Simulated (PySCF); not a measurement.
**Run report: C₃H₁₁AsOSi, excited-state calculation**

- system: C₃H₁₁AsOSi, SMILES CC(C)O[SiH2][AsH2]
- method: TDA mPW1PW91/def2-SVPD, vertical, gas phase, core orbitals frozen in the response (PySCF 2.14.0)

Some settings of this run were made unusual or wrong on purpose. The geometry comes from this level: GFN2-xTB.

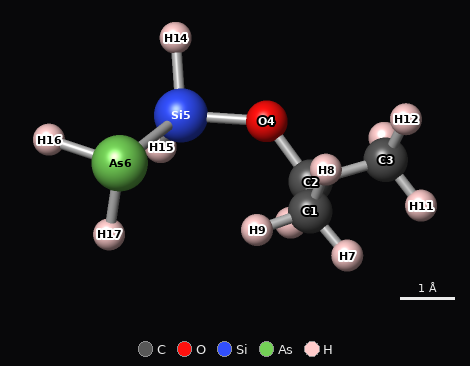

*The input geometry (ball-and-stick view, seen at a tilt; atoms are numbered from 1 in the order of the input).*

Bond lengths as drawn: As–H 1.50 to 1.51 Å, As–Si 2.33 Å, C–C 1.53 Å, C–H 1.09 to 1.10 Å, C–O 1.40 Å, H–Si 1.46 to 1.48 Å and O–Si 1.62 Å.

### The input
```
{"job": {"kind": "uv", "xc": "mPW1PW91", "basis": "def2-SVPD", "nstates": 1, "ntriplets": 2, "tda": true, "scf": {"guess": "random", "max_cycle": 58}}, "charge": 0, "multiplicity": 1}
C     -0.949009     1.318362     0.224242
C     -0.868508    -0.139336    -0.224374
C     -2.227166    -0.826163    -0.113627
O      0.040486    -0.849888     0.572056
Si     1.658184    -0.946139     0.481067
As     2.678168     1.110776     0.863396
H     -1.707627     1.846702    -0.346544
H     -1.205109     1.359565     1.280852
H      0.011025     1.817171     0.077217
H     -0.532556    -0.176712    -1.272044
H     -2.954605    -0.329750    -0.749975
H     -2.570433    -0.795266     0.917380
H     -2.139458    -1.866179    -0.416913
H      1.872173    -1.896630     1.570187
H      2.037155    -1.561776    -0.805997
H      4.052781     0.516033     0.824565
H      2.797501     1.431259    -0.604882
```

The first line tells a small driver script what to run in PySCF; the rest is the geometry in Å.

Launched with:
```bash
OMP_NUM_THREADS=1 python <driver script> task.json out
```

### What the program printed
```
start from random orthonormal orbitals
final grid: 128928 points
cycle   1  E = -2500.1718754178  dE = -1.778e+03  |g| = 1.105e+01  |ddm| = 8.168e+03
cycle   2  E = -2030.1544773672  dE =  4.700e+02  |g| = 2.560e+01  |ddm| = 8.529e+02
cycle   3  E = -2274.2407496462  dE = -2.441e+02  |g| = 1.744e+01  |ddm| = 5.577e+02
cycle   4  E = -2541.2969734333  dE = -2.671e+02  |g| = 1.316e+01  |ddm| = 1.257e+02
cycle   5  E = -2581.7444641056  dE = -4.045e+01  |g| = 9.783e+00  |ddm| = 4.868e+01
cycle   6  E = -2716.1196203106  dE = -1.344e+02  |g| = 6.234e+00  |ddm| = 8.355e+01
cycle   7  E = -2720.9638571433  dE = -4.844e+00  |g| = 1.334e+00  |ddm| = 6.754e+01
cycle   8  E = -2720.6713618350  dE =  2.925e-01  |g| = 1.495e+00  |ddm| = 3.673e+00
cycle   9  E = -2721.1795740193  dE = -5.082e-01  |g| = 4.557e-01  |ddm| = 2.794e+00
cycle  10  E = -2721.2048397897  dE = -2.527e-02  |g| = 2.196e-01  |ddm| = 8.297e-01
cycle  11  E = -2721.2115833374  dE = -6.744e-03  |g| = 3.876e-02  |ddm| = 2.994e-01
cycle  12  E = -2721.2118733280  dE = -2.900e-04  |g| = 2.451e-02  |ddm| = 1.090e-01
cycle  13  E = -2721.2119756136  dE = -1.023e-04  |g| = 4.207e-03  |ddm| = 4.906e-02
cycle  14  E = -2721.2119806102  dE = -4.997e-06  |g| = 8.564e-04  |ddm| = 9.550e-03
cycle  15  E = -2721.2119808284  dE = -2.183e-07  |g| = 2.135e-04  |ddm| = 2.229e-03
cycle  16  E = -2721.2119808406  dE = -1.215e-08  |g| = 4.786e-05  |ddm| = 4.871e-04
cycle  17  E = -2721.2119808412  dE = -6.285e-10  |g| = 1.306e-05  |ddm| = 1.360e-04
converged SCF energy = -2721.2119808412

Static polarisability (au): isotropic 99.966, principal 84.381 98.726 116.790

Singlet excitations
state   eV       nm        f      main configurations
  1   6.0202    205.9   0.00977   H->L 0.78, H->L+1 0.18

Triplet excitations (Tamm-Dancoff, eV): 5.4432 5.5234
```

### What the run reported

```tsv
quantity	value
outcome	converged
total energy	−2721.211981 hartree
HOMO	−7.31 eV
LUMO	0.06 eV
dipole moment	1.22 D
mean polarisability	99.97 a.u.
lowest singlet excitation	6.02 eV
hardware	1 CPU thread, shared host
wall time	51 s
peak memory	1.1 GiB
```

### What went wrong

Some settings of this run were drawn to be unusual or wrong. It converged; results that depend on the unusual settings are not reference values. Spin–orbit coupling is left out, which matters for the heavy atoms.

Hardware used: one thread of Arm Neoverse V1. The machine was shared with other jobs.
